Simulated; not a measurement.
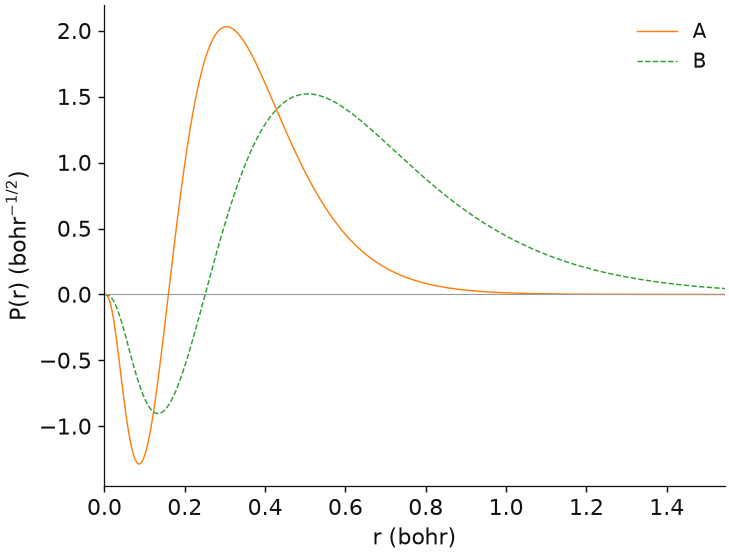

Two nuclei with the same 55 electrons, [Xe] 6s1, were computed: Ho¹²⁺; Pu³⁹⁺. All numbers are computed, not measured: Dirac Kohn-Sham, PBE, spin-unpolarised, spherical densities, point nucleus (the in-house radial solver).

The plot shows P(r) = r R(r) of the 4d5/2 orbital in both runs (large components where relativistic).

Q: Assign A and B.

Answer: A is Pu³⁹⁺ (⟨r⟩ = 0.317 bohr, eigenvalue −2296 eV); B is Ho¹²⁺ (⟨r⟩ = 0.551 bohr, eigenvalue −466.1 eV). The larger nuclear charge pulls the orbital in.

Of two timed runs behind this, the shorter took 0.17 s of wall time and the longer 0.19 s, on one thread of Arm Neoverse N1. The hosts were shared with other jobs, which can slow a run.
